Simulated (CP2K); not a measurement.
**Pade/SZV-MOLOPT-SR-GTH (core potential) run of C3H6O (oxetane)**

Aim: the vertical singlet–triplet gap of C3H6O (oxetane) at Pade/SZV-MOLOPT-SR-GTH (core potential), from 2 runs. 

The results are computed with CP2K 2026.2.

2 further runs of the same task are left out: 2 set aside as unsound or not needed.

### Step 1. Starting point

C3H6O has 10 atoms, charge 0, and is taken as a singlet. As SMILES, `C1COC1`. The coordinates come from a PBE0-D4/def2-TZVP relaxation.

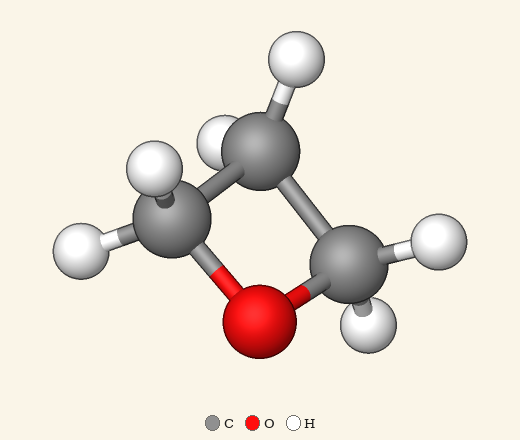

Viewed from a chosen angle; carbon grey, oxygen red, hydrogen white.

### Step 2. A single-point energy at Pade/SZV-MOLOPT-SR-GTH (core potential)

job.inp reads:

```
&GLOBAL
   PROJECT job
   RUN_TYPE ENERGY
   PRINT_LEVEL MEDIUM
&END

&FORCE_EVAL
   METHOD QUICKSTEP
   &DFT
      BASIS_SET_FILE_NAME BASIS_MOLOPT
      POTENTIAL_FILE_NAME GTH_POTENTIALS
      CHARGE 0
      MULTIPLICITY 1
      &QS
         METHOD GPW
         EPS_DEFAULT 1.0E-10
      &END
      &MGRID
         CUTOFF 400
         REL_CUTOFF 50
         NGRIDS 4
      &END
      &POISSON
         PERIODIC NONE
         POISSON_SOLVER MULTIPOLE
      &END
      &SCF
         SCF_GUESS ATOMIC
         EPS_SCF 1.0E-06
         MAX_SCF 30
         &OT ON
            MINIMIZER DIIS
            PRECONDITIONER FULL_ALL
         &END
         &OUTER_SCF
            EPS_SCF 1.0E-06
            MAX_SCF 5
         &END
      &END
      &XC
         &XC_FUNCTIONAL PADE
         &END
      &END
      &PRINT
         &MOMENTS
            PERIODIC F
            REFERENCE COM
            MAX_MOMENT 1
         &END
         &MO_CUBES
            NLUMO 5
            NHOMO -1
            WRITE_CUBE F
         &END
         &HIRSHFELD OFF
         &END
      &END
   &END
   &SUBSYS
      &CELL
         ABC [angstrom] 9.6 9.6 9
         PERIODIC NONE
      &END
      &COORD
         C     -0.599130     0.517750    -0.075190
         C     -0.419380    -0.997090     0.061270
         O      1.008280    -0.871970     0.109830
         C      0.930030     0.555770     0.001820
         H     -1.025190     0.851830    -1.020120
         H     -1.121860     1.003500     0.747450
         H     -0.819130    -1.441330     0.978800
         H     -0.745780    -1.595590    -0.795340
         H      1.348230     1.052830     0.883310
         H      1.443940     0.924300    -0.891830
      &END
      &TOPOLOGY
         &CENTER_COORDINATES
         &END
      &END
      &KIND C
         BASIS_SET SZV-MOLOPT-SR-GTH-q4
         POTENTIAL GTH-PADE-q4
      &END
      &KIND O
         BASIS_SET SZV-MOLOPT-SR-GTH-q6
         POTENTIAL GTH-PADE-q6
      &END
      &KIND H
         BASIS_SET SZV-MOLOPT-SR-GTH-q1
         POTENTIAL GTH-PADE-q1
      &END
   &END
&END
```

Launch:

```
OMP_NUM_THREADS=1 cp2k.psmp job.inp > job.out
```

What it wrote:

```text
CP2K| version string:                                       CP2K version 2026.2
[...]
 GLOBAL| Method name                                                        CP2K
[...]
 GLOBAL| Run type                                                         ENERGY
[...]
 DFT| Spin restricted Kohn-Sham (RKS) calculation                            RKS
 DFT| Multiplicity                                                             1
[...]
 DFT| Charge                                                                   0
[...]
 FUNCTIONAL| PADE:
 QS| Method:                                                                 GPW
[...]
 QS| Density cutoff [a.u.]:                                                200.0
[...]
 QS| Relative density cutoff [a.u.]:                                        25.0
[...]
                             - Atoms:                                         10
[...]
                             - Spherical basis functions:                     22
[...]
 Number of electrons:                                                         24
[...]
     1 OT DIIS     0.15E+00    0.3     0.40571827       -34.6801387002 -3.47E+01
[...]
     2 OT DIIS     0.15E+00    0.4     0.00000053       -36.4202425070 -5.62E-11
  *** SCF run converged in     2 steps ***
[...]
  Overlap energy of the core charge distribution:               0.00000331577741
  Self energy of the core charge distribution:                -88.29178187346069
  Core Hamiltonian energy:                                     27.77101515521823
  Hartree energy:                                              34.89009078633929
  Exchange-correlation energy:                                -10.78956989083921
  Total energy:                                               -36.42024250696497
[...]
                     Mulliken Population Analysis
 #  Atom  Element  Kind  Atomic population                           Net charge
       1     C        1          4.233842                             -0.233842
       2     C        1          4.049942                             -0.049942
       3     O        2          6.458477                             -0.458477
       4     C        1          4.049944                             -0.049944
       5     H        3          0.871654                              0.128346
       6     H        3          0.871827                              0.128173
       7     H        3          0.866185                              0.133815
       8     H        3          0.865939                              0.134061
       9     H        3          0.866200                              0.133800
      10     H        3          0.865989                              0.134011
 # Total charge                             24.000000                 -0.000000
[...]
  Dipole moment [Debye]
    X= -0.1877666E+01 Y=  0.1623368E+01 Z= -0.1968873E+00  Total=      2.4899236
[...]
 HOMO - LUMO gap [eV] :    8.232232
 ENERGY| Total FORCE_EVAL ( QS ) energy [hartree]            -36.420242506964968
[...]
```

Wall time 14 s (1 thread of Arm Neoverse V1, shared host); peak memory 0.67 GiB.

### Step 3. The triplet, same level

qs.inp reads:

```
&GLOBAL
 PROJECT qs
 RUN_TYPE ENERGY
 PRINT_LEVEL MEDIUM
&END

&FORCE_EVAL
 METHOD QUICKSTEP
 &DFT
  BASIS_SET_FILE_NAME BASIS_MOLOPT
  POTENTIAL_FILE_NAME GTH_POTENTIALS
  CHARGE 0
  MULTIPLICITY 3
  UKS T
  &QS
   METHOD GPW
   EPS_DEFAULT 1.0E-10
  &END
  &MGRID
   CUTOFF 400
   REL_CUTOFF 50
   NGRIDS 4
  &END
  &POISSON
   PERIODIC NONE
   POISSON_SOLVER MULTIPOLE
  &END
  &SCF
   SCF_GUESS ATOMIC
   EPS_SCF 1.0E-06
   MAX_SCF 40
   &OT ON
    MINIMIZER DIIS
    PRECONDITIONER FULL_ALL
   &END
   &OUTER_SCF
    EPS_SCF 1.0E-06
    MAX_SCF 10
   &END
  &END
  &XC
   &XC_FUNCTIONAL PADE
   &END
  &END
  &PRINT
   &MOMENTS
    PERIODIC F
    REFERENCE COM
    MAX_MOMENT 1
   &END
   &MO_CUBES
    NLUMO 3
    NHOMO -1
    WRITE_CUBE F
   &END
   &HIRSHFELD OFF
   &END
  &END
 &END
 &SUBSYS
  &CELL
   ABC [angstrom] 9.6 9.6 9
   PERIODIC NONE
  &END
  &COORD
   SCALED T
   C    0.42081562   0.58220104   0.49394111
   C    0.43953958   0.42440521   0.50910333
   O    0.58825417   0.43743854   0.51449889
   C    0.58010313   0.58616146   0.50249778
   H    0.37643438   0.61700104   0.38894889
   H    0.36636458   0.63280000   0.58534556
   H    0.39789896   0.37813021   0.61105111
   H    0.40553958   0.36206146   0.41392444
   H    0.62366562   0.63793854   0.60044111
   H    0.63363542   0.62455000   0.40320333
  &END
  &KIND C
   BASIS_SET SZV-MOLOPT-SR-GTH-q4
   POTENTIAL GTH-PADE-q4
  &END
  &KIND O
   BASIS_SET SZV-MOLOPT-SR-GTH-q6
   POTENTIAL GTH-PADE-q6
  &END
  &KIND H
   BASIS_SET SZV-MOLOPT-SR-GTH-q1
   POTENTIAL GTH-PADE-q1
  &END
 &END
&END
```

Launch:

```
OMP_NUM_THREADS=1 cp2k.psmp qs.inp > qs.out
```

What it wrote, shortened:

```text
CP2K| version string:                                       CP2K version 2026.2
[...]
 GLOBAL| Method name                                                        CP2K
[...]
 GLOBAL| Run type                                                         ENERGY
[...]
 DFT| Spin unrestricted (spin-polarized) Kohn-Sham calculation               UKS
 DFT| Multiplicity                                                             3
[...]
 DFT| Charge                                                                   0
[...]
 FUNCTIONAL| PADE:
 QS| Method:                                                                 GPW
[...]
 QS| Density cutoff [a.u.]:                                                200.0
[...]
 QS| Relative density cutoff [a.u.]:                                        25.0
[...]
                             - Atoms:                                         10
[...]
                             - Spherical basis functions:                     22
[...]
 Number of electrons:                                                         13
[...]
     1 OT DIIS     0.15E+00    0.7     0.17645567       -34.5692154181 -3.46E+01
[...]
    35 OT DIIS     0.15E+00    0.9     0.00000097       -36.1084296198 -2.16E-10
  *** SCF run converged in    35 steps ***
[...]
  Overlap energy of the core charge distribution:               0.00000331577818
  Self energy of the core charge distribution:                -88.29178187346069
  Core Hamiltonian energy:                                     28.26314117166019
  Hartree energy:                                              34.71932941025602
  Exchange-correlation energy:                                -10.79912164407097
  Total energy:                                               -36.10842961983727
[...]
                     Mulliken Population Analysis
 #  Atom  Element  Kind  Atomic population (alpha,beta) Net charge  Spin moment
       1     C        1         2.161869     2.107872    -0.269741     0.053998
       2     C        1         2.280859     1.867582    -0.148441     0.413276
       3     O        2         3.571843     2.661783    -0.233626     0.910059
       4     C        1         2.280913     1.867560    -0.148474     0.413353
[...]
  Dipole moment [Debye]
    X= -0.9630087E+00 Y=  0.8320456E+00 Z= -0.8815622E-01  Total=      1.2757183
[...]
 HOMO - LUMO gap [eV] :    1.504434
 ENERGY| Total FORCE_EVAL ( QS ) energy [hartree]            -36.108429619837274
[...]
```

It took 33 s on 1 thread of Arm Neoverse V1, shared host; peak memory 0.74 GiB.

### Step 4. What came out

Level: Pade/SZV-MOLOPT-SR-GTH (core potential).

| quantity | value |
| --- | --- |
| singlet: total energy | -36.42024 Eh |
| singlet: dipole moment | 2.49 D |
| singlet: HOMO energy | -4.18 eV |
| singlet: LUMO energy | 4.05 eV |
| singlet: HOMO–LUMO gap | 8.23 eV |
| triplet: total energy | -36.10843 Eh |
| triplet: dipole moment | 1.28 D |
| triplet: ⟨S²⟩ | 2.001 |
| vertical energy of the triplet above the singlet | 8.485 eV |

In words: At this shape the triplet lies 8.48 eV (819 kJ/mol) above the singlet. In a minimal basis such a difference can be off by several eV, whatever the method.
